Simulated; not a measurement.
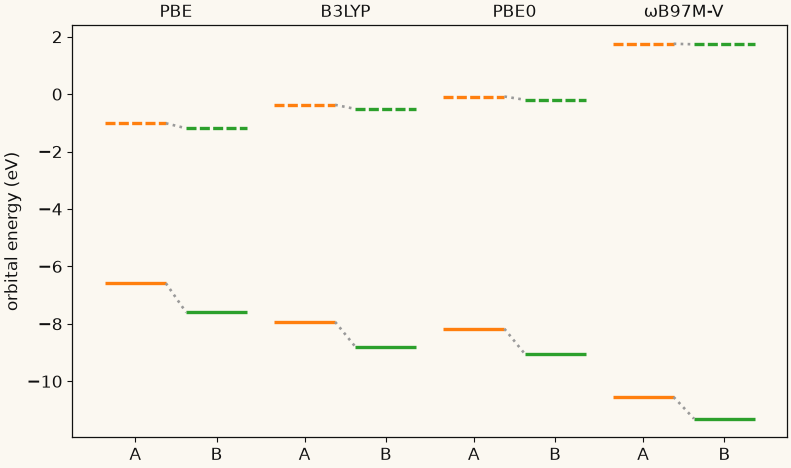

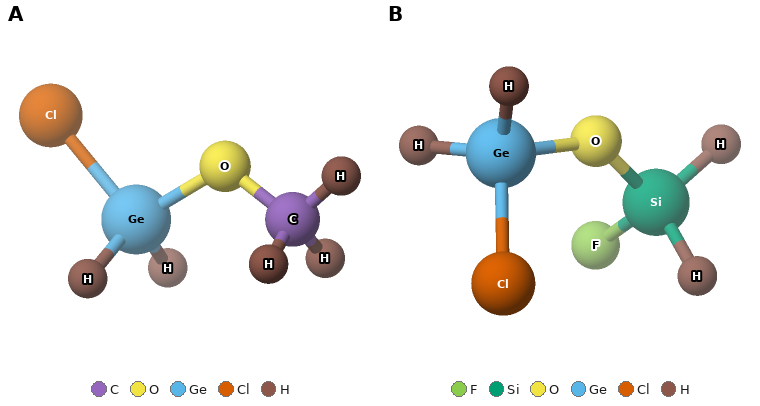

One change: A, CH₅ClGeO (SMILES C[O][GeH2][Cl]), becomes B, GeSiH₄OClF (SMILES F[SiH2][O][GeH2][Cl]). CH₃ on O is replaced by SiH₂F (bound through Si). HOMO (solid) and LUMO (dashed) computed in def2-TZVPP at PBE0-D4/def2-TZVP geometries, both minima by their frequencies, gas phase. Empty levels above zero depend strongly on the basis.

What does the change do to HOMO and LUMO?

Answer. PBE: the HOMO falls by 1.02 eV, the LUMO falls by 0.18 eV, and the separation goes from 5.57 to 6.41 eV. B3LYP: the HOMO falls by 0.87 eV, the LUMO falls by 0.14 eV, and the separation goes from 7.56 to 8.29 eV. PBE0: the HOMO falls by 0.87 eV, the LUMO falls by 0.11 eV, and the separation goes from 8.09 to 8.85 eV. ωB97M-V: the HOMO falls by 0.76 eV, the LUMO falls by 0.02 eV, and the separation goes from 12.30 to 13.04 eV.

Do the functionals agree on the effect?

Answer. They agree on the direction for both levels; the HOMO shift lies between −1.02 and −0.76 eV and the LUMO shift between −0.18 and −0.02 eV, while the separations themselves differ by up to 6.7 eV between functionals.

Caveats: one conformer of each flexible molecule.
